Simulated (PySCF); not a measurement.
## I³⁺: atomic calculation

- system: I³⁺, configuration 1s2 2s2 2p6 3s2 3p6 3d10 4s2 4p6 4d10 5s2 5p2, multiplicity 3.
- method: unrestricted revPBE, dyall-av2z, non-relativistic, point nucleus (PySCF)

### The input
```python
from pyscf import gto, scf, dft, mp, cc
import basis_set_exchange as bse
mol = gto.M(atom="I 0 0 0", charge=3, spin=2, symmetry="D2h",
            basis=gto.basis.parse(bse.get_basis("dyall-av2z", elements=["I"], fmt="nwchem")))
mf = dft.UKS(mol, xc="PBE_R,PBE")
mf.irrep_nelec = {'Ag': (9, 9), 'B1g': (2, 2), 'B2g': (2, 2), 'B3g': (2, 2), 'B1u': (4, 3), 'B2u': (4, 3), 'B3u': (3, 3)}
mf.kernel()
```

The script is an equivalent of what the driver set up; the driver started from orbitals of its own, so the log can be shorter than this script's would be, and it computed the properties (radii, ⟨L²⟩, response) afterwards. It held the occupations shell by shell, which the script's counts by irreducible representation don't always enforce.

Hardware: 1 CPU thread, shared host.

### Output (extracts)
```
damping factor = 0
level_shift factor = 0
DIIS = <class 'pyscf.scf.diis.CDIIS'>
diis_start_cycle = 1
diis_space = 10
diis_damp = 0
SCF conv_tol = 1e-09
SCF conv_tol_grad = None
number electrons alpha = 26  beta = 24
XC functionals = PBE_R,PBE
    Y. Zhang and W. Yang.,  Phys. Rev. Lett. 80, 890 (1998)
    J. P. Perdew, K. Burke, and M. Ernzerhof.,  Phys. Rev. Lett. 77, 3865 (1996)
    J. P. Perdew, K. Burke, and M. Ernzerhof.,  Phys. Rev. Lett. 78, 1396 (1997)
cycle= 1 E= -6918.07662792224  delta_E= -0.0275  |g|= 0.0347  |ddm|= 0.357
cycle= 2 E= -6918.07669634971  delta_E= -6.84e-05  |g|= 0.0285  |ddm|= 0.0489
cycle= 3 E= -6918.07677301509  delta_E= -7.67e-05  |g|= 0.00427  |ddm|= 0.0172
cycle= 4 E= -6918.07677335987  delta_E= -3.45e-07  |g|= 0.000323  |ddm|= 0.00106
cycle= 5 E= -6918.076773372  delta_E= -1.21e-08  |g|= 1.02e-05  |ddm|= 0.000211
cycle= 6 E= -6918.07677337203  delta_E= -3.09e-11  |g|= 1.06e-06  |ddm|= 1.81e-05
converged SCF energy = -6918.07677337203  <S^2> = 2.0016626  2S+1 = 3.0011082
```

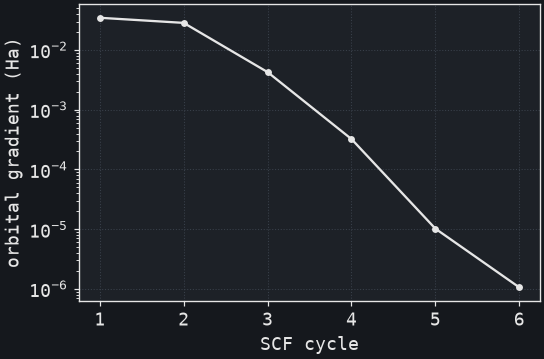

Convergence: orbital gradient against the SCF cycle. The residual falls at every step. It goes from 0.035 to 1.1×10⁻⁶ in 6 steps.

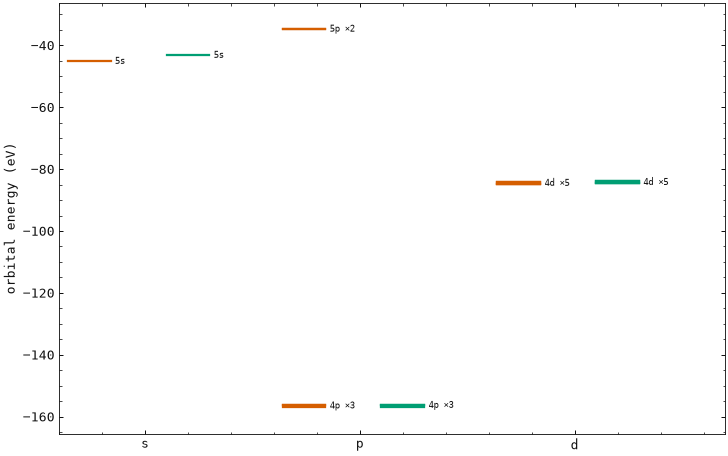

Orbital energies of the mean field, from the top down to −157.0 eV, by angular momentum, α spin at the left of each column and β at the right; ×n counts the orbitals under one label. The highest filled orbital is 5p α at −34.8 eV, the lowest empty one p α at −34.7 eV.

### Key numbers

- outcome: converged
- total energy: −6918.0768 hartree
- kinetic energy: 6915.6862 hartree
- ⟨S²⟩: 2.002
- ⟨L²⟩: 2.01
- static polarisability: 10.9 bohr³
- C₆ of the like pair: 55.8 hartree bohr⁶
- SCF iterations: 6
- CPU time: 33 s (integrals apart)

### Notes

Relativity is left out, which matters for an atom this heavy.
